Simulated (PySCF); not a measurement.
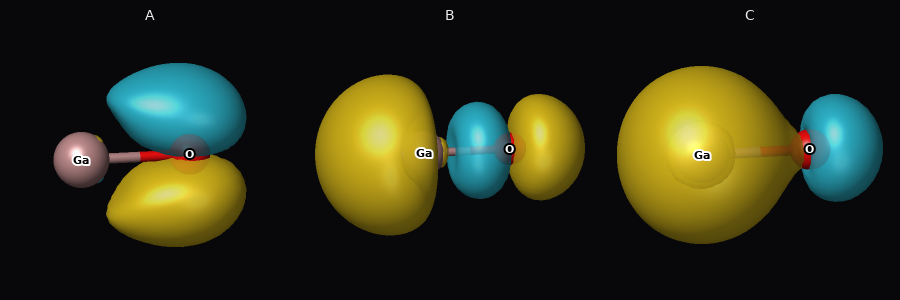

Figure 1: GaO (doublet). Three frontier β-spin orbitals, each drawn at the value that holds 80 % of its norm (yellow and cyan are the two phases), in no order; of a degenerate pair one member is drawn.

The calculation used PBE0/cc-pVTZ(-PP), non-relativistic Hamiltonian with scalar-relativistic core potentials where named, at a bond length of 1.710 Å in PySCF 2.14.0.

Label each orbital by symmetry, say whether it is occupied, and order them by energy.

Answer. Orbital C: σ, occupied in this spin, −9.90 eV; shared between the atoms (Ga 65 %, O 35 %).
Orbital A: π, occupied in this spin, −7.89 eV; mainly on O (85 %).
Orbital B: σ, empty in this spin, −4.23 eV; shared between the atoms (Ga 55 %, O 45 %).
